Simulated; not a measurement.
## C6NO5SW: a changed input and its effect

System: C6NO5SW, charge −1.
Method of run A: RKS PBE0-D4/def2-TZVPD.

The geometry comes from this level: PBE-D4/def2-SVP. Text and figures count atoms from 1; the logs count them from 0 in places.

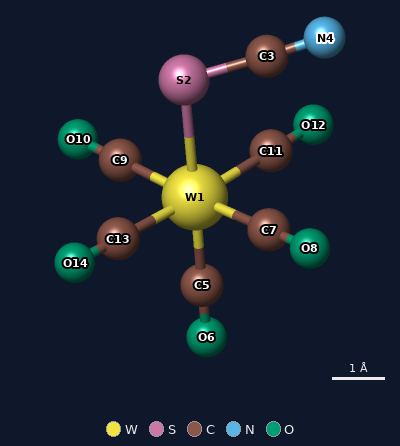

Figure 1. The structure as given in the input (ball-and-stick view, seen at an oblique angle; atoms are numbered from 1 in the order of the input). Sticks mark near contacts.

## The input, run A
```yaml
crystal:
  periodic: [false, false, false]
  atoms:
    - {symbol: W, position_ang: [-0.215636, -0.229394, -0.313501]}
    - {symbol: S, position_ang: [-0.205133, -0.182946, 2.342136]}
    - {symbol: C, position_ang: [0.927565, 1.006096, 2.715753]}
    - {symbol: N, position_ang: [1.716058, 1.834817, 3.028432]}
    - {symbol: C, position_ang: [-0.234047, -0.277987, -2.301877]}
    - {symbol: O, position_ang: [-0.238958, -0.300578, -3.479035]}
    - {symbol: C, position_ang: [1.850822, -0.230016, -0.263332]}
    - {symbol: O, position_ang: [3.014026, -0.246092, -0.234478]}
    - {symbol: C, position_ang: [-2.269377, -0.237249, -0.254184]}
    - {symbol: O, position_ang: [-3.436737, -0.244816, -0.224675]}
    - {symbol: C, position_ang: [-0.225329, 1.837977, -0.301195]}
    - {symbol: O, position_ang: [-0.246273, 3.001331, -0.297410]}
    - {symbol: C, position_ang: [-0.216704, -2.282002, -0.228943]}
    - {symbol: O, position_ang: [-0.220269, -3.449130, -0.187680]}
basis:
  gaussian: {orbitals: def2-TZVPD, initial_orbitals: start.molden}
total_charge: -1
hamiltonian: {xc: pbe0, dispersion: d4}
scf: {omitted_lower_state_checks: [starts]}
output: {orbitals: {seedname: orbitals}}
```

Launched with:
```bash
dft run in.yaml --threads 4 --pin off --events-out ev --progress --plain --max-ram 6963MiB
```

Hardware: 4 threads of Arm Neoverse V1, 23 GiB of memory available, shared host.

## Output (run A)
```
Functional definition: PBE0
  parameter a = 0.25
  parameter kappa = 0.804
  parameter beta = 0.06672455060314922
  exchange = (1 - a)*pbe_x(kappa = kappa, mu = beta*pi^2/3) + a*exact_x
  correlation = pbe_c(beta = beta)
these checks for a lower state are left out or cut short: starts
2874 factors; their error is unknown
mean field evaluation 1: about -30585.8260 eV, gradient 2.8e2 eV
mean field evaluation 2: about -30597.2360 eV, gradient 1.1e1 eV
mean field evaluation 4: about -30597.7139 eV, gradient 2.5e-3 eV
mean field evaluation 8: about -30597.8229 eV, gradient 1.8e-5 eV
mean field -30597.82294596 eV, -1124.4492533146 hartree, gradient 1.8e-5 eV, S^2 0.000000; 0 other end points of the search recorded, 0 dependent functions left out
reference -30597.82302203 eV, -1124.4492561102 hartree; 57, 57 occupied and 491, 491 virtual orbitals, 2874 factors
Total energy: -30598.42656438 eV, -1124.4714358825 hartree
Checks for a lower state left out: starts
```

The input of run B differs as follows (lines with − go, lines with + come):
```diff
-hamiltonian: {xc: pbe0, dispersion: d4}
+hamiltonian: {xc: r2scan, dispersion: d4}
```

Predict how the results change.

The total energies belong to different models, so their difference says nothing on which is more stable or more accurate. The HOMO goes from −2.62 to −1.90 eV. The LUMO goes from 1.23 to 0.56 eV.

## Output (run B)
```
Functional definition: r2SCAN
  parameter k0 = 0.174
  parameter k1 = 0.065
  parameter a1 = 4.9479
  exchange = r2scan_x(k0 = k0, k1 = k1, a1 = a1)
  correlation = r2scan_c
these checks for a lower state are left out or cut short: starts
2782 factors; their error is unknown
mean field evaluation 1: about -30613.5815 eV, gradient 9.8e0 eV
mean field evaluation 2: about -30613.7288 eV, gradient 1.8e-1 eV
mean field evaluation 4: about -30613.7277 eV, gradient 5.8e-4 eV
mean field -30613.72765820 eV, -1125.0337407090 hartree, gradient 1.2e-5 eV, S^2 0.000000; 0 other end points of the search recorded, 0 dependent functions left out
reference -30613.72769534 eV, -1125.0337420737 hartree; 57, 57 occupied and 491, 491 virtual orbitals, 2782 factors
Total energy: -30613.91627608 eV, -1125.0406722880 hartree
Checks for a lower state left out: starts
```

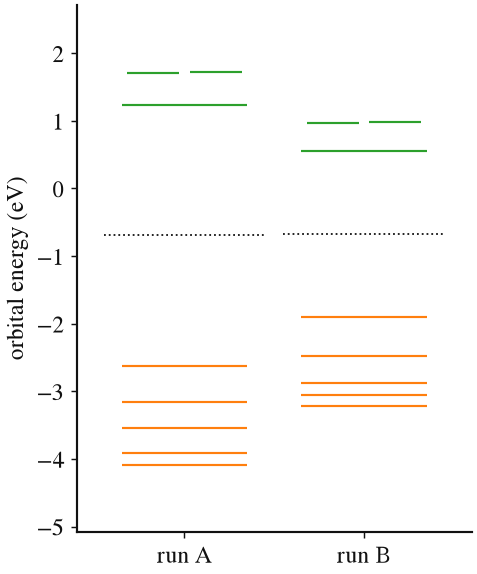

Figure 2. The five highest filled and three lowest empty orbital energies of the two runs; the dotted lines part filled from empty levels. The HOMO–LUMO gap is 3.86 eV in run A and 2.46 eV in run B.

## The two runs side by side

```tsv
quantity	run A	run B
outcome	converged	converged
total energy (hartree)	−1124.471436	−1125.040672
HOMO (eV)	−2.62	−1.90
LUMO (eV)	1.23	0.56
basis functions	548	548
wall time (shared host)	61 s	44 s
```
